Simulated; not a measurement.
C$_{2}$H$_{6}$AlF···H$_{2}$

Input file:

```
crystal:
  periodic: [false, false, false]
  atoms:
    - { symbol: Al, position_ang: [0.037279, -0.092007, -0.116872] }
    - { symbol: H, position_ang: [0.033178, -0.228425, 1.458389] }
    - { symbol: C, position_ang: [1.771851, -0.104241, -1.035554] }
    - { symbol: H, position_ang: [2.0924, -1.149487, -1.243534] }
    - { symbol: H, position_ang: [1.734752, 0.417022, -2.014897] }
    - { symbol: H, position_ang: [2.575202, 0.359312, -0.426061] }
    - { symbol: C, position_ang: [-1.716495, -0.080794, -0.998652] }
    - { symbol: H, position_ang: [-2.339206, -0.945356, -0.682219] }
    - { symbol: H, position_ang: [-2.274066, 0.832419, -0.693604] }
    - { symbol: H, position_ang: [-1.659618, -0.086765, -2.106263] }
    - { symbol: F, position_ang: [-0.064179, 2.388291, 1.340599] }
    - { symbol: H, position_ang: [-0.054096, 1.588129, 1.829167] }
basis:
  gaussian: { orbitals: def2-SVP }
hamiltonian:
  xc: pbe
  dispersion: d4
relax:
  f_tol: 0.03
  max_steps: 50
output:
  orbitals: {}
```

Launched as:

```sh
dft run input.yaml --threads 2 --pin off --max-ram 3072MiB --backend cpu --events-out ev --progress --plain --runs-dir out
```

The fields are those of the run's last geometry, not of the input's.

Theory: RKS PBE-D4/def2-SVP.

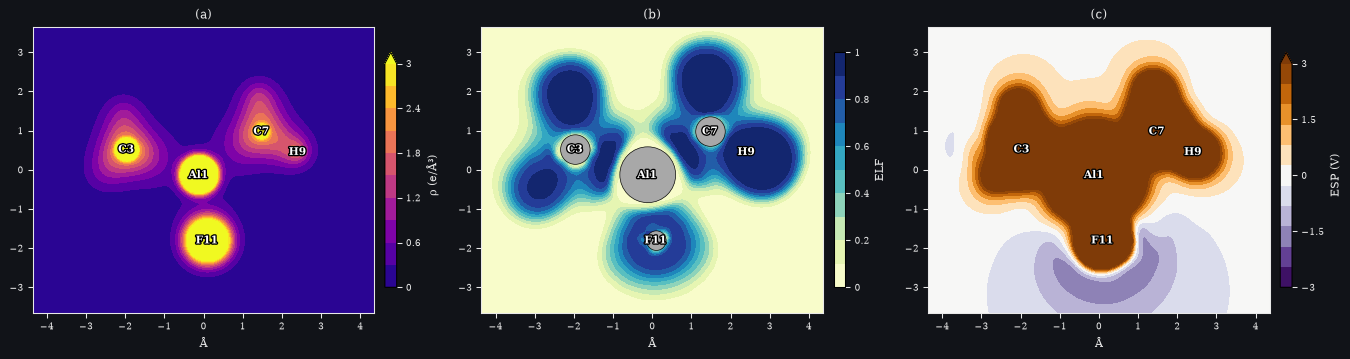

Figure 1. (a) electron density; (b) electron localisation function; (c) molecular electrostatic potential on the plane of atoms C3, Al1 and F11. Grey discs cover the atomic cores in the ELF map.

### Describe what can be read from this map.

- The section cuts through Al, C, H and F sites.
- Al–F (1.70 Å): ρ at the midpoint is about 0.74 e/Å³; the ELF peaks at about 0.85 in the valence shell of F, 0.6 Å from its nucleus, and is about 0.25 at the midpoint.
- C–Al (1.96 Å): ρ at the midpoint is about 0.71 e/Å³; the ELF peaks at about 0.95 between the atoms; a shared but strongly polarised pair.
- C–H (1.11 Å): ρ is about 1.8 e/Å³ halfway; the ELF climbs to about 1 towards the hydrogen, as it does in any bond to H: an ordinary covalent bond to hydrogen.
- The ELF also peaks beside F11, away from the bonds: lone-pair regions.
- Outside the dense part of the complex the potential is most negative (−1.7 V) near F11.

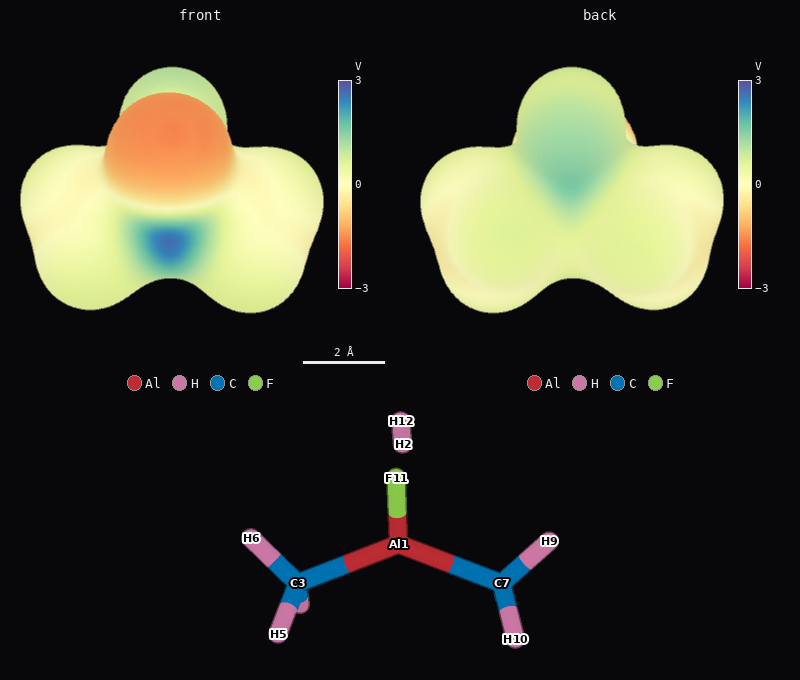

Figure 2. The electrostatic potential painted on the density surface at 0.002 e/bohr³, seen from the front and from behind; the colour scale runs from red (negative) to blue (positive). The bare structure is drawn below in the same view.

### Describe the electrostatic potential map.

The most negative region (about −1.5 V, or −35 kcal/mol for a unit charge) lies over F11, the most positive (about +2.4 V, or +55 kcal/mol for a unit charge) over Al1.

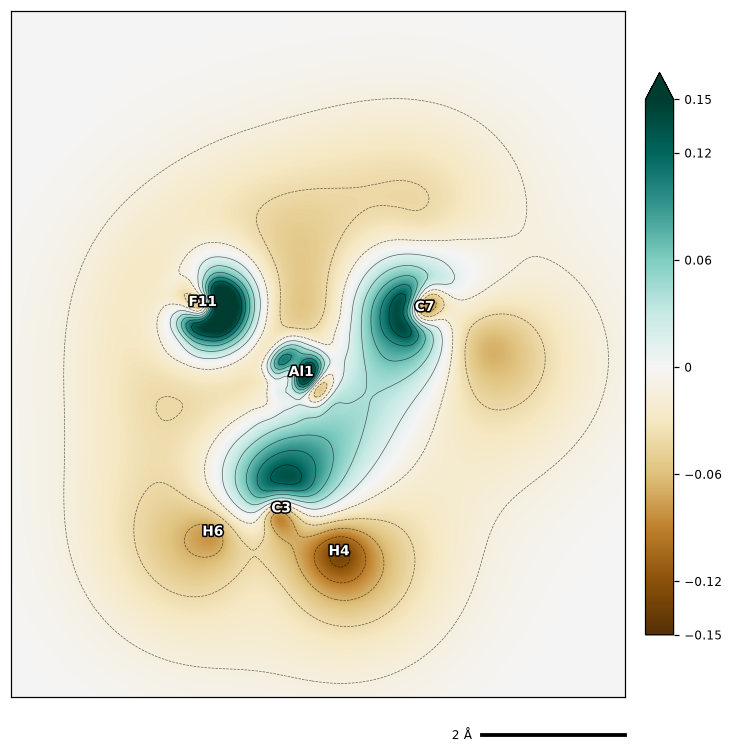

Figure 3. The LUMO on the plane of atoms C7, Al1 and F11 (values in Å⁻³ᐟ²; the overall sign is arbitrary).

### Where does this orbital lie, and at what energy?

Its weight (Hirshfeld) is mainly on Al1 (about 55 %), C7 (about 5 %), C3 (about 5 %), H12 (about 5 %) and F11 (about 5 %). Its energy is −0.53 eV.

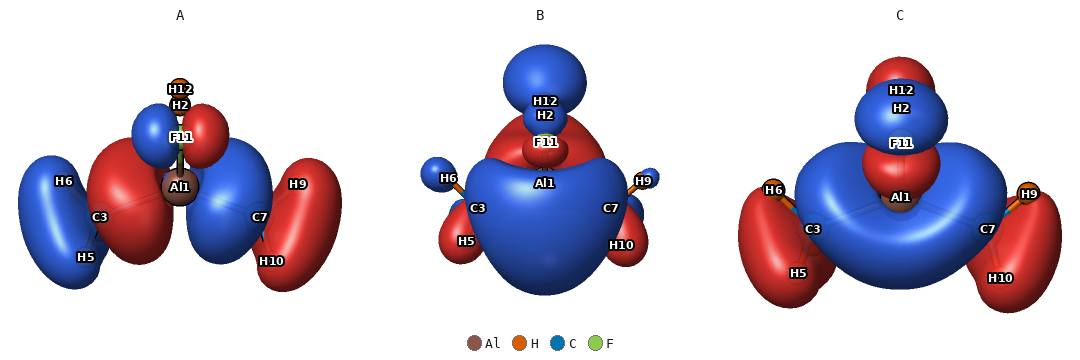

Figure 4. Three frontier orbitals at ±0.06 Å⁻³ᐟ² (red and blue are the two phases), in no order.

### Which picture is the HOMO−1, the HOMO and the LUMO?

C is the HOMO−1 (−7.84 eV). Its weight (Hirshfeld) is mainly on Al1 (about 20 %), C7 (about 20 %), C3 (about 20 %) and F11 (about 20 %). A is the HOMO (−6.42 eV). It lies mainly on C3 (about 30 %), C7 (about 30 %), Al1 (about 20 %) and F11 (about 5 %). B is the LUMO (−0.53 eV). By Hirshfeld shares it lies mainly on Al1 (about 55 %), C7 (about 5 %), C3 (about 5 %), H12 (about 5 %) and F11 (about 5 %).

### What is the HOMO–LUMO gap?

5.89 eV between the orbital energies.

The PBE-D4/def2-SVP relaxation behind this (12 atoms in its input) took 46 s of wall time on 2 threads of Intel Xeon Platinum 8259CL (Skylake/Cascade Lake), with a peak memory of 0.15 GiB. The host was shared with other jobs. The program was a development build.
